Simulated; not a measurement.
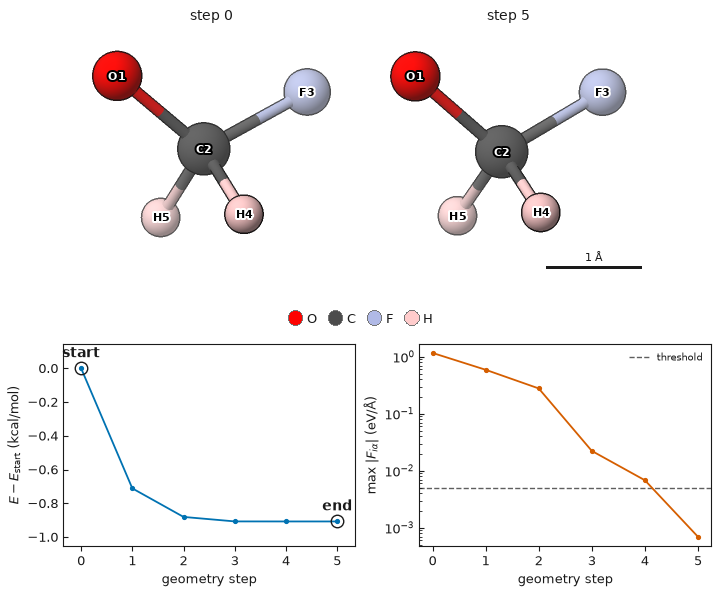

First and last geometry of a relaxation of CH$_{2}$FO (multiplicity 2), with the history of the run. A ball-and-stick model, seen from a free direction.

The start comes from PBE-D4/def2-SVP.

Theory: UKS PBE0-D4/def2-TZVP. (force threshold 0.005 eV/Å; at most 150 steps)

Question: What do the curves and the structures tell?

Answer: It converged. Over 5 geometry steps the energy falls by 0.91 kcal/mol. Largest force component: 1.2 eV/Å at the start, 0.00069 eV/Å at the end. C2 moves most after the best rigid fit: 0.032 Å. By element the largest moves are C 0.032 Å, F 0.020 Å, H 0.019 Å, O 0.015 Å. Near-neighbour distances that change, for instance: C2–H4 1.139 → 1.109 Å, C2–F3 1.391 → 1.376 Å, O1–C2 1.291 → 1.303 Å. Bond angles that change, for instance: H4–C2–H5 103.4° → 107.3°, O1–C2–F3 118.0° → 115.3°. The run took about 22 core-seconds on a shared host.

```csv
step,"E − E(0), kcal/mol","largest force component, eV/Å"
0,0.00,1.1670
1,-0.71,0.5911
2,-0.88,0.2782
3,-0.91,0.0223
4,-0.91,0.0068
5,-0.91,0.0007
```
